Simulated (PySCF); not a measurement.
```
atom    x (Å)    y (Å)    z (Å)
   C  -0.7781   2.0265  -0.2234
   C  -0.7640   0.7896   0.2334
   C  -0.5019  -0.4205  -0.6141
   C  -1.6971  -1.3709  -0.5948
   O   0.6215  -1.1284  -0.1352
  Si   2.1140  -0.6649   0.2482
   C   2.1237   0.5740   1.6575
   N   2.1291   1.3290   2.5194
   H  -0.9591   2.8675   0.4230
   H  -0.6153   2.2488  -1.2658
   H  -0.9187   0.5778   1.2823
   H  -0.2938  -0.1078  -1.6475
   H  -1.4792  -2.2509  -1.1946
   H  -2.5744  -0.8704  -0.9955
   H  -1.8992  -1.6864   0.4259
   H   2.6694  -1.9259   0.7085
   H   2.8160   0.0250  -0.8372
```

Geometry: GFN2-xTB.

All numbers below come from CAM-B3LYP/def2-SVPD, SCF density, gas phase (PySCF).

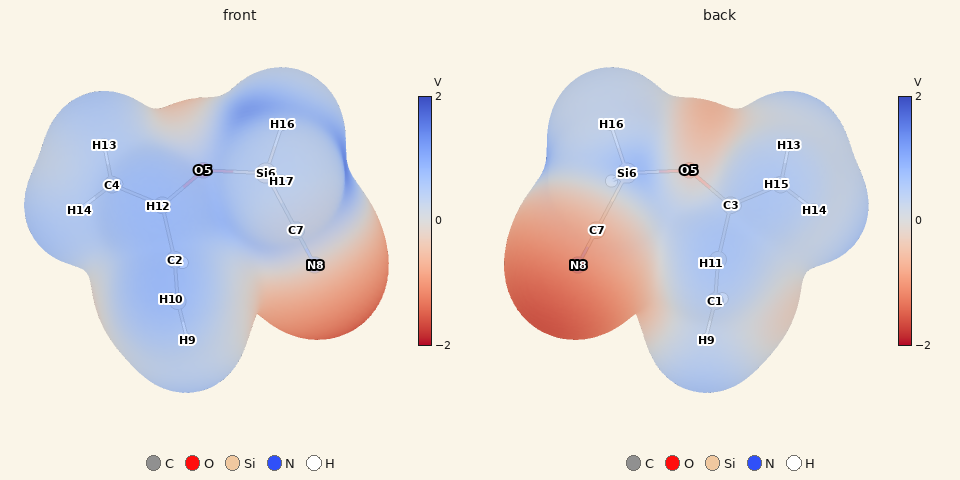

C5H9NOSi (SMILES C=C[C@H](C)O[SiH2]C#N). The electrostatic potential painted on the density surface at 0.001 e/bohr³, seen from the front and from behind; red is negative and blue positive.

> Which sites attract a positive test charge, and which a negative one?

A positive charge is drawn to the negative regions and a negative charge to the positive ones. The most negative region (about −1.6 V, or −37 kcal/mol for a unit charge) lies over N8, the most positive (about +1.3 V, or +30 kcal/mol for a unit charge) over Si6. N8 is a likely acceptor of a hydrogen bond.

> How polar is the molecule by this calculation?

Its dipole moment is 3.52 D.

Timing: the TDDFT CAM-B3LYP/def2-SVPD run behind this (17 atoms in its input) took 2.2 min on one thread of Arm Neoverse N1, with a peak memory of 1 GiB. The host was shared with other jobs, which can slow a run.
